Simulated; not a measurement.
**AlZrH₄Cl₃O₂: molecular dynamics (part 1 of 5)**

The run: molecular dynamics of AlZrH₄Cl₃O₂. Method and program: RKS PBE/def2-SVP.

It belongs to a series of runs on one base structure; here: dynamics from the highest image of the converged band. Figures and captions count atoms from 1; the log counts them from 0 in places.

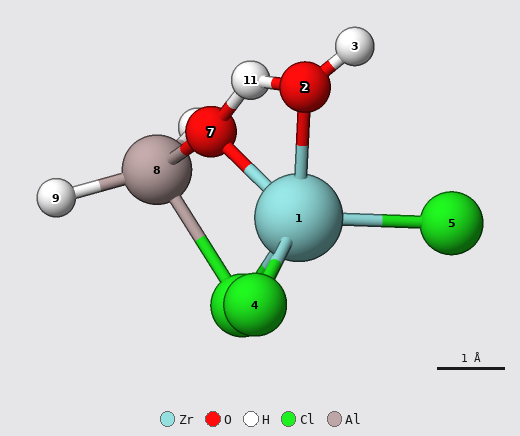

*The input geometry (ball-and-stick view, seen at a tilt; atoms are numbered from 1 in the order of the input). Sticks mark near contacts.*

Bond lengths as drawn: Al–Cl 2.46 Å, Al–H 1.59 to 1.60 Å, Al–O 1.82 Å, Cl–Zr 2.35 to 2.53 Å, H–O 0.97 to 1.25 Å and O–Zr 2.03 to 2.14 Å.

## Summary

```tsv
quantity	value
outcome	finished
mean temperature over the second half	403 K
trajectory	200 steps, 100 fs
ensemble	nve
temperature in the input	100.0 K
time step	0.5 fs
potential energy (last step)	−49574.8661 eV
mean-field energy (last step)	−49574.8661 eV
largest force (length of the vector) (last step)	1.104 eV/Å
hardware	4 threads of Arm Neoverse V1, 24 GiB of memory available, shared host
wall time	9.4 min (CPU time 36 min)
peak memory	0.25 GiB
```

## Notes

So short a trajectory is not equilibrated.

## Input
```yaml
crystal:
  periodic: [false, false, false]
  atoms:
    - { symbol: Zr, position_ang: [0.17499, -0.352506, 0.081294] }
    - { symbol: O, position_ang: [0.607527, 0.185105, 2.102579] }
    - { symbol: H, position_ang: [0.083447, 0.691998, 2.748923] }
    - { symbol: Cl, position_ang: [1.882237, 0.699596, -1.147281] }
    - { symbol: Cl, position_ang: [-1.891995, 0.789958, 0.053418] }
    - { symbol: Cl, position_ang: [-0.442393, -2.306981, -1.393714] }
    - { symbol: O, position_ang: [0.629504, -1.933763, 1.278516] }
    - { symbol: Al, position_ang: [0.266836, -3.579358, 0.582718] }
    - { symbol: H, position_ang: [1.555749, -4.390345, 0.115333] }
    - { symbol: H, position_ang: [-1.068427, -4.227353, 1.167658] }
    - { symbol: H, position_ang: [0.664024, -1.01765, 2.124955] }
basis:
  gaussian: { orbitals: def2-SVP }
hamiltonian:
  xc: pbe
md:
  timestep: 0.5
  n_steps: 200
  ensemble: nve
  temperature: 100.0
  initial_velocities: maxwell_boltzmann
  seed: 6418
```

Launched with:
```bash
dft run input.yaml --threads 4 --pin off --max-ram 5120MiB --backend cpu --events-out ev --progress --plain --runs-dir out
```

## The program's output
```
Engine: dft, aarch64-unknown-linux-gnu
Functional definition: PBE
  parameter kappa = 0.804
  parameter beta = 0.06672455060314922
  exchange = pbe_x(kappa = kappa, mu = beta*pi^2/3)
  correlation = pbe_c(beta = beta)
1574 factors; their error is unknown
mean field evaluation 1: about -49563.5371 eV, gradient 7.7e1 eV
mean field evaluation 2: about -49298.7509 eV, gradient 3.2e2 eV
mean field evaluation 4: about -49571.1929 eV, gradient 3.6e1 eV
mean field evaluation 8: about -49574.5574 eV, gradient 3.7e-1 eV
mean field evaluation 16: about -49574.4915 eV, gradient 1.2e-3 eV
mean field -49574.49154783 eV, -1821.8289615855 hartree, gradient 1.2e-5 eV, S^2 0.000000; 0 other end points of the search recorded, 0 dependent functions left out
the calculation of the forces begins
reference -49574.49163629 eV, -1821.8289648365 hartree; 48, 48 occupied and 103, 103 virtual orbitals, 1574 factors
md step     0: t =     0.00 fs  T =   100.0 K  F+E_penalty+E_count = -49574.49154783 eV  E_kin = 0.116334 eV  conserved = -49574.37521383 eV  (31 SCF iters)
these checks for a lower state are left out or cut short: starts, cluster_reference, orbital_swaps, neighbouring_geometries, increment
1574 factors; their error is unknown
mean field -49574.49073107 eV, -1821.8289315701 hartree, gradient 6.0e-6 eV, S^2 0.000000; 0 other end points of the search recorded, 0 dependent functions left out
the calculation of the forces begins
reference -49574.49081951 eV, -1821.8289348203 hartree; 48, 48 occupied and 103, 103 virtual orbitals, 1574 factors
md step     1: t =     0.50 fs  T =    99.3 K  F+E_penalty+E_count = -49574.49073107 eV  E_kin = 0.115525 eV  conserved = -49574.37520625 eV  (34 SCF iters)
[... from here on the SCF iterations and repeated set-up lines of each step are left out, up to the last step ...]
md step     2: t =     1.00 fs  T =    97.2 K  F+E_penalty+E_count = -49574.48823565 eV  E_kin = 0.113052 eV  conserved = -49574.37518412 eV  (33 SCF iters)
md step     3: t =     1.50 fs  T =    93.9 K  F+E_penalty+E_count = -49574.48441245 eV  E_kin = 0.109259 eV  conserved = -49574.37515329 eV  (33 SCF iters)
md step     4: t =     2.00 fs  T =    89.9 K  F+E_penalty+E_count = -49574.47975005 eV  E_kin = 0.104630 eV  conserved = -49574.37512048 eV  (34 SCF iters)
md step     5: t =     2.50 fs  T =    85.7 K  F+E_penalty+E_count = -49574.47476604 eV  E_kin = 0.099674 eV  conserved = -49574.37509203 eV  (34 SCF iters)
md step     6: t =     3.00 fs  T =    81.5 K  F+E_penalty+E_count = -49574.46991392 eV  E_kin = 0.094843 eV  conserved = -49574.37507056 eV  (34 SCF iters)
md step     7: t =     3.50 fs  T =    77.8 K  F+E_penalty+E_count = -49574.46553729 eV  E_kin = 0.090481 eV  conserved = -49574.37505597 eV  (33 SCF iters)
md step     8: t =     4.00 fs  T =    74.6 K  F+E_penalty+E_count = -49574.46187252 eV  E_kin = 0.086827 eV  conserved = -49574.37504558 eV  (33 SCF iters)
md step     9: t =     4.50 fs  T =    72.3 K  F+E_penalty+E_count = -49574.45908970 eV  E_kin = 0.084053 eV  conserved = -49574.37503623 eV  (33 SCF iters)
md step    10: t =     5.00 fs  T =    70.8 K  F+E_penalty+E_count = -49574.45734155 eV  E_kin = 0.082316 eV  conserved = -49574.37502603 eV  (33 SCF iters)
md step    11: t =     5.50 fs  T =    70.3 K  F+E_penalty+E_count = -49574.45678940 eV  E_kin = 0.081773 eV  conserved = -49574.37501617 eV  (33 SCF iters)
md step    12: t =     6.00 fs  T =    71.0 K  F+E_penalty+E_count = -49574.45758521 eV  E_kin = 0.082575 eV  conserved = -49574.37501066 eV  (33 SCF iters)
md step    13: t =     6.50 fs  T =    72.9 K  F+E_penalty+E_count = -49574.45981409 eV  E_kin = 0.084801 eV  conserved = -49574.37501274 eV  (32 SCF iters)
md step    14: t =     7.00 fs  T =    76.0 K  F+E_penalty+E_count = -49574.46343616 eV  E_kin = 0.088412 eV  conserved = -49574.37502428 eV  (33 SCF iters)
md step    15: t =     7.50 fs  T =    80.1 K  F+E_penalty+E_count = -49574.46826343 eV  E_kin = 0.093221 eV  conserved = -49574.37504280 eV  (33 SCF iters)
md step    16: t =     8.00 fs  T =    85.0 K  F+E_penalty+E_count = -49574.47400256 eV  E_kin = 0.098941 eV  conserved = -49574.37506154 eV  (33 SCF iters)
md step    17: t =     8.50 fs  T =    90.5 K  F+E_penalty+E_count = -49574.48035510 eV  E_kin = 0.105282 eV  conserved = -49574.37507323 eV  (33 SCF iters)
md step    18: t =     9.00 fs  T =    96.3 K  F+E_penalty+E_count = -49574.48713035 eV  E_kin = 0.112057 eV  conserved = -49574.37507310 eV  (33 SCF iters)
md step    19: t =     9.50 fs  T =   102.5 K  F+E_penalty+E_count = -49574.49432179 eV  E_kin = 0.119261 eV  conserved = -49574.37506066 eV  (33 SCF iters)
md step    20: t =    10.00 fs  T =   109.2 K  F+E_penalty+E_count = -49574.50211595 eV  E_kin = 0.127076 eV  conserved = -49574.37504018 eV  (33 SCF iters)
md step    21: t =    10.50 fs  T =   116.7 K  F+E_penalty+E_count = -49574.51082921 eV  E_kin = 0.135811 eV  conserved = -49574.37501871 eV  (33 SCF iters)
md step    22: t =    11.00 fs  T =   125.3 K  F+E_penalty+E_count = -49574.52079842 eV  E_kin = 0.145794 eV  conserved = -49574.37500429 eV  (32 SCF iters)
md step    23: t =    11.50 fs  T =   135.2 K  F+E_penalty+E_count = -49574.53225835 eV  E_kin = 0.157255 eV  conserved = -49574.37500353 eV  (31 SCF iters)
md step    24: t =    12.00 fs  T =   146.3 K  F+E_penalty+E_count = -49574.54524087 eV  E_kin = 0.170220 eV  conserved = -49574.37502043 eV  (32 SCF iters)
md step    25: t =    12.50 fs  T =   158.6 K  F+E_penalty+E_count = -49574.55951829 eV  E_kin = 0.184463 eV  conserved = -49574.37505534 eV  (32 SCF iters)
md step    26: t =    13.00 fs  T =   171.5 K  F+E_penalty+E_count = -49574.57460457 eV  E_kin = 0.199500 eV  conserved = -49574.37510425 eV  (32 SCF iters)
md step    27: t =    13.50 fs  T =   184.5 K  F+E_penalty+E_count = -49574.58982140 eV  E_kin = 0.214662 eV  conserved = -49574.37515920 eV  (32 SCF iters)
md step    28: t =    14.00 fs  T =   197.0 K  F+E_penalty+E_count = -49574.60442906 eV  E_kin = 0.229222 eV  conserved = -49574.37520733 eV  (32 SCF iters)
md step    29: t =    14.50 fs  T =   208.5 K  F+E_penalty+E_count = -49574.61782093 eV  E_kin = 0.242588 eV  conserved = -49574.37523312 eV  (32 SCF iters)
md step    30: t =    15.00 fs  T =   218.8 K  F+E_penalty+E_count = -49574.62975185 eV  E_kin = 0.254530 eV  conserved = -49574.37522162 eV  (32 SCF iters)
md step    31: t =    15.50 fs  T =   228.1 K  F+E_penalty+E_count = -49574.64053311 eV  E_kin = 0.265364 eV  conserved = -49574.37516922 eV  (32 SCF iters)
md step    32: t =    16.00 fs  T =   237.2 K  F+E_penalty+E_count = -49574.65105995 eV  E_kin = 0.275968 eV  conserved = -49574.37509218 eV  (32 SCF iters)
md step    33: t =    16.50 fs  T =   247.2 K  F+E_penalty+E_count = -49574.66254672 eV  E_kin = 0.287520 eV  conserved = -49574.37502698 eV  (32 SCF iters)
md step    34: t =    17.00 fs  T =   258.7 K  F+E_penalty+E_count = -49574.67597423 eV  E_kin = 0.300959 eV  conserved = -49574.37501568 eV  (32 SCF iters)
md step    35: t =    17.50 fs  T =   272.0 K  F+E_penalty+E_count = -49574.69148562 eV  E_kin = 0.316408 eV  conserved = -49574.37507758 eV  (32 SCF iters)
md step    36: t =    18.00 fs  T =   286.2 K  F+E_penalty+E_count = -49574.70812677 eV  E_kin = 0.332934 eV  conserved = -49574.37519243 eV  (32 SCF iters)
md step    37: t =    18.50 fs  T =   299.9 K  F+E_penalty+E_count = -49574.72417469 eV  E_kin = 0.348866 eV  conserved = -49574.37530837 eV  (32 SCF iters)
md step    38: t =    19.00 fs  T =   311.6 K  F+E_penalty+E_count = -49574.73791756 eV  E_kin = 0.362545 eV  conserved = -49574.37537300 eV  (31 SCF iters)
md step    39: t =    19.50 fs  T =   320.7 K  F+E_penalty+E_count = -49574.74844073 eV  E_kin = 0.373080 eV  conserved = -49574.37536116 eV  (32 SCF iters)
md step    40: t =    20.00 fs  T =   327.3 K  F+E_penalty+E_count = -49574.75600844 eV  E_kin = 0.380726 eV  conserved = -49574.37528236 eV  (32 SCF iters)
md step    41: t =    20.50 fs  T =   332.4 K  F+E_penalty+E_count = -49574.76191742 eV  E_kin = 0.386747 eV  conserved = -49574.37517038 eV  (31 SCF iters)
md step    42: t =    21.00 fs  T =   337.7 K  F+E_penalty+E_count = -49574.76797288 eV  E_kin = 0.392906 eV  conserved = -49574.37506651 eV  (31 SCF iters)
md step    43: t =    21.50 fs  T =   344.6 K  F+E_penalty+E_count = -49574.77584134 eV  E_kin = 0.400836 eV  conserved = -49574.37500555 eV  (32 SCF iters)
md step    44: t =    22.00 fs  T =   353.7 K  F+E_penalty+E_count = -49574.78649513 eV  E_kin = 0.411486 eV  conserved = -49574.37500890 eV  (32 SCF iters)
md step    45: t =    22.50 fs  T =   365.1 K  F+E_penalty+E_count = -49574.79987222 eV  E_kin = 0.424791 eV  conserved = -49574.37508131 eV  (31 SCF iters)
md step    46: t =    23.00 fs  T =   377.9 K  F+E_penalty+E_count = -49574.81481524 eV  E_kin = 0.439608 eV  conserved = -49574.37520707 eV  (31 SCF iters)
md step    47: t =    23.50 fs  T =   390.2 K  F+E_penalty+E_count = -49574.82933668 eV  E_kin = 0.453988 eV  conserved = -49574.37534912 eV  (31 SCF iters)
md step    48: t =    24.00 fs  T =   400.4 K  F+E_penalty+E_count = -49574.84122477 eV  E_kin = 0.465772 eV  conserved = -49574.37545253 eV  (31 SCF iters)
md step    49: t =    24.50 fs  T =   407.0 K  F+E_penalty+E_count = -49574.84890953 eV  E_kin = 0.473448 eV  conserved = -49574.37546114 eV  (31 SCF iters)
md step    50: t =    25.00 fs  T =   410.0 K  F+E_penalty+E_count = -49574.85230362 eV  E_kin = 0.476950 eV  conserved = -49574.37535329 eV  (31 SCF iters)
md step    51: t =    25.50 fs  T =   410.8 K  F+E_penalty+E_count = -49574.85310283 eV  E_kin = 0.477932 eV  conserved = -49574.37517041 eV  (31 SCF iters)
md step    52: t =    26.00 fs  T =   411.8 K  F+E_penalty+E_count = -49574.85411027 eV  E_kin = 0.479096 eV  conserved = -49574.37501451 eV  (31 SCF iters)
md step    53: t =    26.50 fs  T =   414.9 K  F+E_penalty+E_count = -49574.85769665 eV  E_kin = 0.482711 eV  conserved = -49574.37498576 eV  (31 SCF iters)
md step    54: t =    27.00 fs  T =   420.5 K  F+E_penalty+E_count = -49574.86432180 eV  E_kin = 0.489217 eV  conserved = -49574.37510457 eV  (31 SCF iters)
md step    55: t =    27.50 fs  T =   427.2 K  F+E_penalty+E_count = -49574.87223196 eV  E_kin = 0.496938 eV  conserved = -49574.37529370 eV  (32 SCF iters)
md step    56: t =    28.00 fs  T =   432.5 K  F+E_penalty+E_count = -49574.87859662 eV  E_kin = 0.503158 eV  conserved = -49574.37543875 eV  (31 SCF iters)
md step    57: t =    28.50 fs  T =   434.7 K  F+E_penalty+E_count = -49574.88121945 eV  E_kin = 0.505753 eV  conserved = -49574.37546659 eV  (31 SCF iters)
md step    58: t =    29.00 fs  T =   433.5 K  F+E_penalty+E_count = -49574.87966641 eV  E_kin = 0.504288 eV  conserved = -49574.37537796 eV  (31 SCF iters)
md step    59: t =    29.50 fs  T =   429.9 K  F+E_penalty+E_count = -49574.87529631 eV  E_kin = 0.500070 eV  conserved = -49574.37522656 eV  (31 SCF iters)
md step    60: t =    30.00 fs  T =   425.8 K  F+E_penalty+E_count = -49574.87046161 eV  E_kin = 0.495382 eV  conserved = -49574.37507995 eV  (30 SCF iters)
md step    61: t =    30.50 fs  T =   423.3 K  F+E_penalty+E_count = -49574.86745565 eV  E_kin = 0.492464 eV  conserved = -49574.37499212 eV  (31 SCF iters)
md step    62: t =    31.00 fs  T =   423.5 K  F+E_penalty+E_count = -49574.86765464 eV  E_kin = 0.492664 eV  conserved = -49574.37499061 eV  (31 SCF iters)
md step    63: t =    31.50 fs  T =   426.4 K  F+E_penalty+E_count = -49574.87106626 eV  E_kin = 0.495991 eV  conserved = -49574.37507552 eV  (31 SCF iters)
md step    64: t =    32.00 fs  T =   430.8 K  F+E_penalty+E_count = -49574.87633025 eV  E_kin = 0.501110 eV  conserved = -49574.37522073 eV  (31 SCF iters)
md step    65: t =    32.50 fs  T =   434.8 K  F+E_penalty+E_count = -49574.88115857 eV  E_kin = 0.505784 eV  conserved = -49574.37537453 eV  (31 SCF iters)
md step    66: t =    33.00 fs  T =   436.4 K  F+E_penalty+E_count = -49574.88317071 eV  E_kin = 0.507701 eV  conserved = -49574.37547017 eV  (31 SCF iters)
md step    67: t =    33.50 fs  T =   434.5 K  F+E_penalty+E_count = -49574.88094723 eV  E_kin = 0.505498 eV  conserved = -49574.37544873 eV  (31 SCF iters)
md step    68: t =    34.00 fs  T =   429.5 K  F+E_penalty+E_count = -49574.87490651 eV  E_kin = 0.499606 eV  conserved = -49574.37530078 eV  (31 SCF iters)
md step    69: t =    34.50 fs  T =   423.2 K  F+E_penalty+E_count = -49574.86740534 eV  E_kin = 0.492313 eV  conserved = -49574.37509202 eV  (31 SCF iters)
md step    70: t =    35.00 fs  T =   418.4 K  F+E_penalty+E_count = -49574.86168680 eV  E_kin = 0.486744 eV  conserved = -49574.37494325 eV  (31 SCF iters)
md step    71: t =    35.50 fs  T =   417.0 K  F+E_penalty+E_count = -49574.86004551 eV  E_kin = 0.485096 eV  conserved = -49574.37494986 eV  (31 SCF iters)
md step    72: t =    36.00 fs  T =   418.9 K  F+E_penalty+E_count = -49574.86240632 eV  E_kin = 0.487301 eV  conserved = -49574.37510530 eV  (31 SCF iters)
md step    73: t =    36.50 fs  T =   422.2 K  F+E_penalty+E_count = -49574.86641875 eV  E_kin = 0.491113 eV  conserved = -49574.37530541 eV  (31 SCF iters)
md step    74: t =    37.00 fs  T =   424.3 K  F+E_penalty+E_count = -49574.86900192 eV  E_kin = 0.493571 eV  conserved = -49574.37543042 eV  (31 SCF iters)
md step    75: t =    37.50 fs  T =   423.6 K  F+E_penalty+E_count = -49574.86816152 eV  E_kin = 0.492739 eV  conserved = -49574.37542290 eV  (31 SCF iters)
md step    76: t =    38.00 fs  T =   420.0 K  F+E_penalty+E_count = -49574.86391398 eV  E_kin = 0.488610 eV  conserved = -49574.37530368 eV  (31 SCF iters)
md step    77: t =    38.50 fs  T =   415.1 K  F+E_penalty+E_count = -49574.85802391 eV  E_kin = 0.482885 eV  conserved = -49574.37513862 eV  (31 SCF iters)
md step    78: t =    39.00 fs  T =   410.9 K  F+E_penalty+E_count = -49574.85301196 eV  E_kin = 0.478015 eV  conserved = -49574.37499719 eV  (31 SCF iters)
md step    79: t =    39.50 fs  T =   409.3 K  F+E_penalty+E_count = -49574.85106185 eV  E_kin = 0.476133 eV  conserved = -49574.37492872 eV  (31 SCF iters)
md step    80: t =    40.00 fs  T =   411.1 K  F+E_penalty+E_count = -49574.85323238 eV  E_kin = 0.478280 eV  conserved = -49574.37495241 eV  (31 SCF iters)
md step    81: t =    40.50 fs  T =   416.1 K  F+E_penalty+E_count = -49574.85913401 eV  E_kin = 0.484075 eV  conserved = -49574.37505948 eV  (31 SCF iters)
md step    82: t =    41.00 fs  T =   422.8 K  F+E_penalty+E_count = -49574.86707329 eV  E_kin = 0.491860 eV  conserved = -49574.37521361 eV  (31 SCF iters)
md step    83: t =    41.50 fs  T =   429.2 K  F+E_penalty+E_count = -49574.87463749 eV  E_kin = 0.499279 eV  conserved = -49574.37535836 eV  (31 SCF iters)
md step    84: t =    42.00 fs  T =   433.4 K  F+E_penalty+E_count = -49574.87961966 eV  E_kin = 0.504194 eV  conserved = -49574.37542570 eV  (31 SCF iters)
md step    85: t =    42.50 fs  T =   434.7 K  F+E_penalty+E_count = -49574.88106379 eV  E_kin = 0.505695 eV  conserved = -49574.37536872 eV  (31 SCF iters)
md step    86: t =    43.00 fs  T =   433.9 K  F+E_penalty+E_count = -49574.87994981 eV  E_kin = 0.504751 eV  conserved = -49574.37519889 eV  (31 SCF iters)
md step    87: t =    43.50 fs  T =   433.2 K  F+E_penalty+E_count = -49574.87895799 eV  E_kin = 0.503955 eV  conserved = -49574.37500264 eV  (31 SCF iters)
md step    88: t =    44.00 fs  T =   435.1 K  F+E_penalty+E_count = -49574.88111474 eV  E_kin = 0.506213 eV  conserved = -49574.37490134 eV  (31 SCF iters)
md step    89: t =    44.50 fs  T =   441.0 K  F+E_penalty+E_count = -49574.88796663 eV  E_kin = 0.513002 eV  conserved = -49574.37496459 eV  (31 SCF iters)
md step    90: t =    45.00 fs  T =   449.9 K  F+E_penalty+E_count = -49574.89855128 eV  E_kin = 0.523399 eV  conserved = -49574.37515251 eV  (31 SCF iters)
md step    91: t =    45.50 fs  T =   459.6 K  F+E_penalty+E_count = -49574.90998554 eV  E_kin = 0.534637 eV  conserved = -49574.37534837 eV  (31 SCF iters)
md step    92: t =    46.00 fs  T =   467.4 K  F+E_penalty+E_count = -49574.91921220 eV  E_kin = 0.543766 eV  conserved = -49574.37544599 eV  (31 SCF iters)
md step    93: t =    46.50 fs  T =   472.1 K  F+E_penalty+E_count = -49574.92462849 eV  E_kin = 0.549216 eV  conserved = -49574.37541200 eV  (31 SCF iters)
md step    94: t =    47.00 fs  T =   474.0 K  F+E_penalty+E_count = -49574.92665320 eV  E_kin = 0.551370 eV  conserved = -49574.37528292 eV  (31 SCF iters)
md step    95: t =    47.50 fs  T =   474.6 K  F+E_penalty+E_count = -49574.92720746 eV  E_kin = 0.552079 eV  conserved = -49574.37512856 eV  (31 SCF iters)
md step    96: t =    48.00 fs  T =   475.9 K  F+E_penalty+E_count = -49574.92865689 eV  E_kin = 0.553644 eV  conserved = -49574.37501272 eV  (32 SCF iters)
md step    97: t =    48.50 fs  T =   479.5 K  F+E_penalty+E_count = -49574.93279919 eV  E_kin = 0.557824 eV  conserved = -49574.37497533 eV  (31 SCF iters)
md step    98: t =    49.00 fs  T =   485.8 K  F+E_penalty+E_count = -49574.94021442 eV  E_kin = 0.565187 eV  conserved = -49574.37502716 eV  (31 SCF iters)
md step    99: t =    49.50 fs  T =   494.2 K  F+E_penalty+E_count = -49574.95007526 eV  E_kin = 0.574922 eV  conserved = -49574.37515298 eV  (31 SCF iters)
md step   100: t =    50.00 fs  T =   502.9 K  F+E_penalty+E_count = -49574.96039842 eV  E_kin = 0.585086 eV  conserved = -49574.37531280 eV  (32 SCF iters)
md step   101: t =    50.50 fs  T =   510.0 K  F+E_penalty+E_count = -49574.96869608 eV  E_kin = 0.593248 eV  conserved = -49574.37544760 eV  (31 SCF iters)
md step   102: t =    51.00 fs  T =   513.5 K  F+E_penalty+E_count = -49574.97292016 eV  E_kin = 0.597426 eV  conserved = -49574.37549395 eV  (31 SCF iters)
md step   103: t =    51.50 fs  T =   513.2 K  F+E_penalty+E_count = -49574.97243621 eV  E_kin = 0.597021 eV  conserved = -49574.37541555 eV  (31 SCF iters)
md step   104: t =    52.00 fs  T =   510.0 K  F+E_penalty+E_count = -49574.96854183 eV  E_kin = 0.593304 eV  conserved = -49574.37523779 eV  (31 SCF iters)
md step   105: t =    52.50 fs  T =   506.3 K  F+E_penalty+E_count = -49574.96402205 eV  E_kin = 0.588967 eV  conserved = -49574.37505505 eV  (31 SCF iters)
md step   106: t =    53.00 fs  T =   504.3 K  F+E_penalty+E_count = -49574.96168795 eV  E_kin = 0.586707 eV  conserved = -49574.37498122 eV  (31 SCF iters)
md step   107: t =    53.50 fs  T =   505.1 K  F+E_penalty+E_count = -49574.96267386 eV  E_kin = 0.587609 eV  conserved = -49574.37506486 eV  (31 SCF iters)
md step   108: t =    54.00 fs  T =   507.6 K  F+E_penalty+E_count = -49574.96571267 eV  E_kin = 0.590463 eV  conserved = -49574.37525002 eV  (31 SCF iters)
```
